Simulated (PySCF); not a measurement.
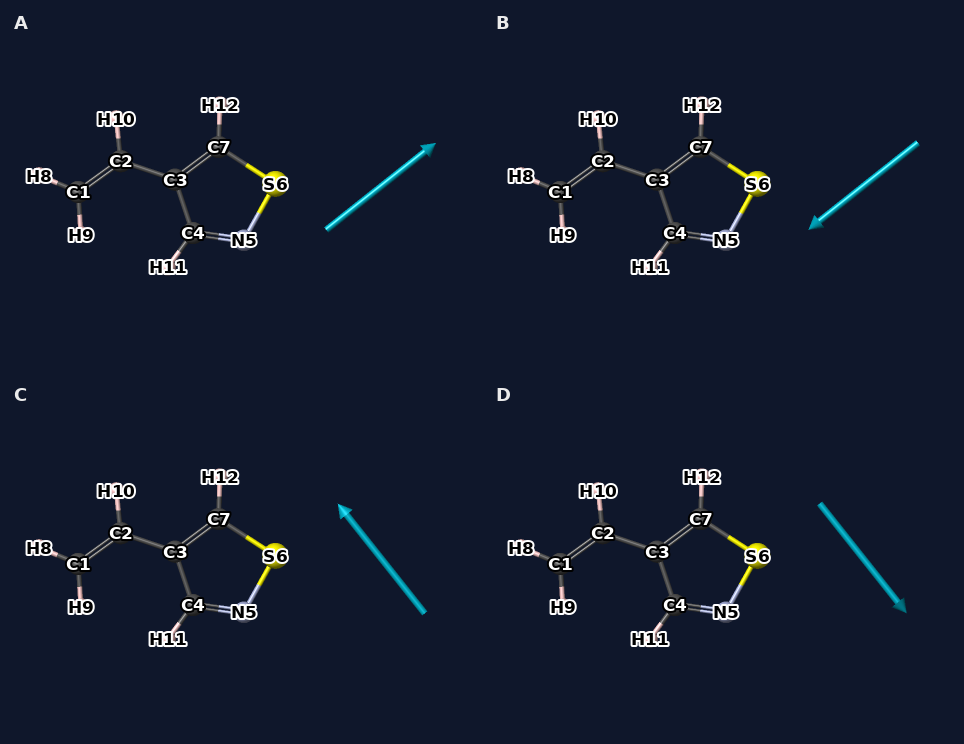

The same molecule four times, each with an arrow. The geometry was computed by an optimisation with GFN2-xTB. No frequency run is at hand to confirm it as a minimum. Method: PBE0/pcSseg-1, gas phase (PySCF 2.14.0).

### Which arrow points along the dipole moment, from the negative to the positive end?

C. The dipole moment is 2.35 D; it points from the side of N5 to the side of H8, H10 (the outermost atoms at the two ends).

Timing: the PBE0/pcSseg-1 NMR shielding run behind this (12 atoms in its input) took 15 s on one thread (processor not recorded).
